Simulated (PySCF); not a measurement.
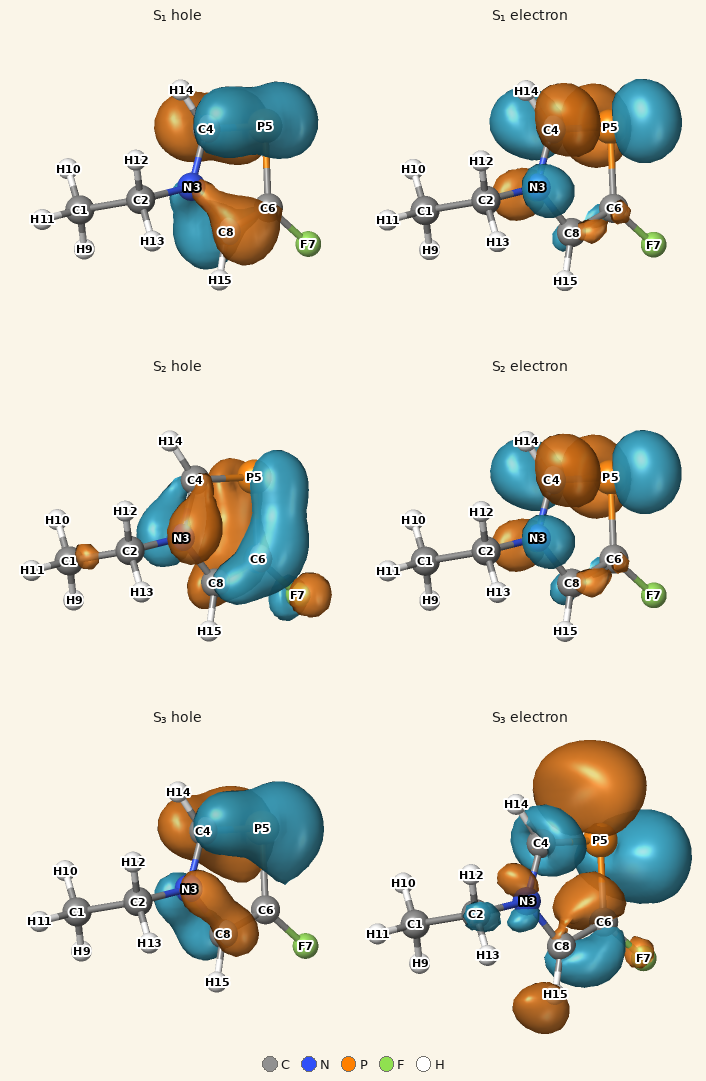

C5H7FNP, SMILES `CCn1cpc(F)c1`. Leading natural transition orbitals (full linear response singlet states).

Method: BHandHLYP/def2-SVP; geometry: GFN2-xTB; program: PySCF. No frequency check shows the geometry to be a minimum. GFN2-xTB bond lengths at metals and heavier atoms can be off by up to 0.1 Å and shapes distorted, which carries into these values. Without diffuse functions Rydberg states are missing, so the states' numbers hold for this basis only.

Geometry (Å), atoms numbered from 1:

```
C1       2.9243    0.3218   -0.7515
C2       2.1913    0.1486    0.5776
N3       0.7755   -0.0382    0.3726
C4       0.2062   -1.2443    0.1665
P5      -1.4802   -1.2067   -0.1606
C6      -1.3639    0.5465   -0.0138
F7      -2.4030    1.3919   -0.1522
C8      -0.1027    0.9873    0.2658
H9       2.5404    1.1872   -1.2864
H10      2.7863   -0.5578   -1.3757
H11      3.9870    0.4629   -0.5749
H12      2.5827   -0.7233    1.1083
H13      2.3383    1.0324    1.2038
H14      0.8206   -2.1251    0.2243
H15      0.2146    2.0040    0.4048
```

**Describe these excited states.**

By state:
- S₁: 5.79 eV (214 nm), f = 0.106 (bright); the leading pair carries 91 %; hole on P5 (33 %), C4 (27 %) and C8 (20 %), electron on P5 (36 %), C4 (27 %) and N3 (14 %); their centroids lie 0.3 Å apart.
- S₂: 5.92 eV (209 nm), f = 0.083; the leading pair carries 86 %; hole on C6 (26 %), P5 (23 %) and N3 (16 %), electron on P5 (33 %), C4 (26 %) and N3 (13 %); their centroids lie 0.8 Å apart.
- S₃: 6.67 eV (186 nm), f = 0.002; the leading pair carries 96 %; hole on P5 (49 %), C4 (21 %) and C8 (10 %), electron on P5 (52 %), C4 and C6 (10 % each) and C8 (5 %); their centroids lie 0.2 Å apart; S₄ lies within 0.1 eV of it.

The PySCF run behind this (15 atoms in its input) took 30 min of wall time on one thread of AMD EPYC (Zen 3). The host was shared with other jobs.
